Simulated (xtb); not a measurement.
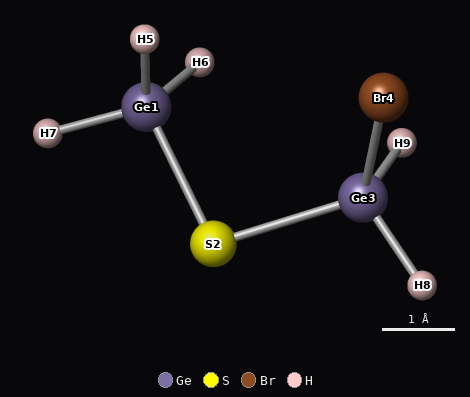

Figure 1. The structure as given in the input (ball-and-stick view, seen at a tilt; atoms are numbered from 1 in the order of the input). Sticks mark near contacts. Bond lengths as drawn: Br–Ge 2.28 Å, Ge–H 1.49 to 1.52 Å and Ge–S 2.21 to 2.22 Å.

# Ge$_{2}$H$_{5}$SBr: frequency calculation (part 1 of 2)

System: Ge$_{2}$H$_{5}$SBr, SMILES [GeH3][S][GeH2][Br].
Method: GFN2-xTB (xtb 6.7.1).

The geometry was optimised with GFN2-xTB.

**Log**
```
* xtb version 6.7.1
   ID    Z sym.   atoms
    1   32 ge     1, 3
    2   16 s      2
    3   35 br     4
    4    1 h      5-9

           -------------------------------------------------
          |                Calculation Setup                |
           -------------------------------------------------

          program call               : xtb coord --hess -I xcontrol
          coordinate file            : coord
          omp threads                :                     1

           -------------------------------------------------
          |                 G F N 2 - x T B                 |
           -------------------------------------------------

      * Hamiltonian:
        H0-scaling (s, p, d)           1.850000    2.230000    2.230000
        zeta-weighting                 0.500000
      * Dispersion:
        s8                             2.700000
        a1                             0.520000
        a2                             5.000000
        s9                             5.000000
      * Repulsion:
        kExp                           1.500000    1.000000
        rExp                           1.000000
      * Coulomb:
        alpha                          2.000000
        third order                    shell-resolved
        anisotropic                    true
        a3                             3.000000
        a5                             4.000000
        cn-shift                       1.200000
        cn-exp                         4.000000
        max-rad                        5.000000

          ...................................................
          :                      SETUP                      :
          :.................................................:
          :  # basis functions                  45          :
          :  # atomic orbitals                  41          :
          :  # shells                           17          :
          :  # electrons                        26          :
          :  max. iterations                   250          :
          :  Hamiltonian                  GFN2-xTB          :
          :  restarted?                      false          :
          :  GBSA solvation                  false          :
          :  PC potential                    false          :
          :  electronic temp.          300.0000000     K    :
          :  accuracy                    1.0000000          :
          :  -> integral cutoff          0.2500000E+02      :
          :  -> integral neglect         0.1000000E-07      :
          :  -> SCF convergence          0.1000000E-05 Eh   :
          :  -> wf. convergence          0.1000000E-03 e    :
          :  Broyden damping             0.4000000          :
          :  net charge                          0          :
          :  unpaired electrons                  0          :
          ...................................................

 iter      E             dE          RMSdq      gap      omega  full diag
   1    -13.7675373 -0.137675E+02  0.951E+00    4.91       0.0  T
   2    -13.7020372  0.655001E-01  0.864E+00    5.40       1.0  T
   3    -13.8442055 -0.142168E+00  0.490E+00    4.80       1.0  T
   4    -13.8562310 -0.120255E-01  0.241E+00    4.86       1.0  T
   5    -13.8700249 -0.137939E-01  0.126E+00    4.78       1.0  T
   6    -13.8711470 -0.112211E-02  0.901E-01    4.75       1.0  T
   7    -13.8720658 -0.918759E-03  0.616E-01    4.77       1.0  T
   8    -13.8725171 -0.451307E-03  0.330E-01    4.77       1.0  T
   9    -13.8726518 -0.134756E-03  0.839E-02    4.75       1.0  T
  10    -13.8726565 -0.470521E-05  0.386E-02    4.75       1.0  T
  11    -13.8726572 -0.719092E-06  0.245E-02    4.75       1.4  T
  12    -13.8726581 -0.887921E-06  0.742E-03    4.75       4.5  T
  13    -13.8726582 -0.635107E-07  0.283E-03    4.75      11.8  T
  14    -13.8726582 -0.635865E-08  0.104E-03    4.75      32.0  T
  15    -13.8726582 -0.147887E-08  0.623E-04    4.75      53.5  T
  16    -13.8726582  0.491216E-10  0.473E-04    4.75      70.5  T

   *** convergence criteria satisfied after 16 iterations ***

         #    Occupation            Energy/Eh            Energy/eV
      -------------------------------------------------------------
         1        2.0000           -0.8501730             -23.1344
       ...           ...                  ...                  ...
         7        2.0000           -0.4795719             -13.0498
         8        2.0000           -0.4726940             -12.8627
         9        2.0000           -0.4599514             -12.5159
        10        2.0000           -0.4511135             -12.2754
        11        2.0000           -0.4382532             -11.9255
        12        2.0000           -0.4339464             -11.8083
        13        2.0000           -0.4040655             -10.9952 (HOMO)
        14                         -0.2296857              -6.2501 (LUMO)
        15                         -0.1960418              -5.3346
        16                         -0.1798784              -4.8947
        17                         -0.1641347              -4.4663
        18                         -0.1413879              -3.8474
       ...                                ...                  ...
        41                          1.6851334              45.8548
      -------------------------------------------------------------
                  HL-Gap            0.1743798 Eh            4.7451 eV
             Fermi-level           -0.3168756 Eh           -8.6226 eV

 SCC (total)                   0 d,  0 h,  0 min,  0.013 sec
 SCC setup                      ...        0 min,  0.000 sec (  0.901%)
 Dispersion                     ...        0 min,  0.000 sec (  0.373%)
 classical contributions        ...        0 min,  0.000 sec (  0.138%)
 integral evaluation            ...        0 min,  0.002 sec ( 17.663%)
 iterations                     ...        0 min,  0.007 sec ( 55.636%)
 molecular gradient             ...        0 min,  0.003 sec ( 24.379%)
 printout                       ...        0 min,  0.000 sec (  0.820%)

         :::::::::::::::::::::::::::::::::::::::::::::::::::::
         ::                     SUMMARY                     ::
         :::::::::::::::::::::::::::::::::::::::::::::::::::::
         :: total energy             -13.829426670733 Eh    ::
         :: gradient norm              0.000100913255 Eh/a0 ::
         :: HOMO-LUMO gap              4.745115000404 eV    ::
         ::.................................................::
         :: SCC energy               -13.872649375351 Eh    ::
         :: -> isotropic ES           -0.002751621636 Eh    ::
         :: -> anisotropic ES         -0.001133041033 Eh    ::
         :: -> anisotropic XC         -0.008484328985 Eh    ::
         :: -> dispersion             -0.008023891749 Eh    ::
         :: repulsion energy           0.043222704618 Eh    ::
         :: add. restraining           0.000000000000 Eh    ::
         :: total charge              -0.000000000000 e     ::
         :::::::::::::::::::::::::::::::::::::::::::::::::::::

           -------------------------------------------------
          |                Numerical Hessian                |
           -------------------------------------------------
step length          :   0.01000
SCC accuracy         :   0.30000
Hessian scale factor :   1.00000
frozen atoms in %    :   0.00000    0
RMS gradient         :   0.00010
estimated CPU  time      0.01 min

writing file <hessian>.

 projected vibrational frequencies (cm⁻¹)
eigval :       -0.00    -0.00    -0.00     0.00     0.00     0.00
eigval :       23.50    70.94    76.91   117.38   283.76   356.10
eigval :      375.35   415.11   494.47   523.04   602.48   659.04
eigval :      747.25   773.40   811.57   830.14  1800.92  1897.94
eigval :     1926.95  2009.94  2067.83
           -------------------------------------------------
          |                Property Printout                |
           -------------------------------------------------

    * Orbital Energies and Occupations

         #    Occupation            Energy/Eh            Energy/eV
      -------------------------------------------------------------
         1        2.0000           -0.8501735             -23.1344
         2        2.0000           -0.7251092             -19.7312
         3        2.0000           -0.6651834             -18.1006
         4        2.0000           -0.6537155             -17.7885
         5        2.0000           -0.4886842             -13.2978
         6        2.0000           -0.4811510             -13.0928
         7        2.0000           -0.4795720             -13.0498
         8        2.0000           -0.4726946             -12.8627
         9        2.0000           -0.4599516             -12.5159
        10        2.0000           -0.4511137             -12.2754
        11        2.0000           -0.4382535             -11.9255
        12        2.0000           -0.4339467             -11.8083
        13        2.0000           -0.4040654             -10.9952 (HOMO)
        14                         -0.2296855              -6.2501 (LUMO)
        15                         -0.1960425              -5.3346
        16                         -0.1798781              -4.8947
        17                         -0.1641352              -4.4663
        18                         -0.1413880              -3.8474
        19                         -0.1345178              -3.6604
        20                         -0.1020523              -2.7770
        21                         -0.0838265              -2.2810
        22                         -0.0251855              -0.6853
        23                         -0.0198721              -0.5407
        24                         -0.0144533              -0.3933
       ...                                ...                  ...
        41                          1.6851345              45.8548
      -------------------------------------------------------------
                  HL-Gap            0.1743799 Eh            4.7451 eV
             Fermi-level           -0.3168754 Eh           -8.6226 eV

     #   Z          covCN         q      C6AA      α(0)
     1  32 ge       3.737     0.167   168.342    23.291
     2  16 s        1.778    -0.268   152.556    20.790
     3  32 ge       3.632     0.255   166.909    23.214
     4  35 br       0.842    -0.135   188.531    22.138
     5   1 h        0.938     0.012     2.863     2.645
     6   1 h        0.937    -0.009     3.216     2.804
     7   1 h        0.939     0.001     3.042     2.727
     8   1 h        0.935    -0.007     3.186     2.791
     9   1 h        0.933    -0.016     3.343     2.859

 Mol. C6AA /au·bohr⁶  :       3688.361321
 Mol. C8AA /au·bohr⁸  :     224916.569101
 Mol. α(0) /au        :        103.258462

Wiberg/Mayer (AO) data.
largest (>0.10) Wiberg bond orders for each atom

 ---------------------------------------------------------------------------
     #   Z sym  total        # sym  WBO       # sym  WBO       # sym  WBO
```

The xtb run behind this (9 atoms in its input) needed 0.56 s of wall time on one thread of Intel Xeon at 2.7 GHz. Command: `xtb coord --hess -I xcontrol > coord.out 2> xtb.err`. The host was shared with other jobs, which can slow a run.
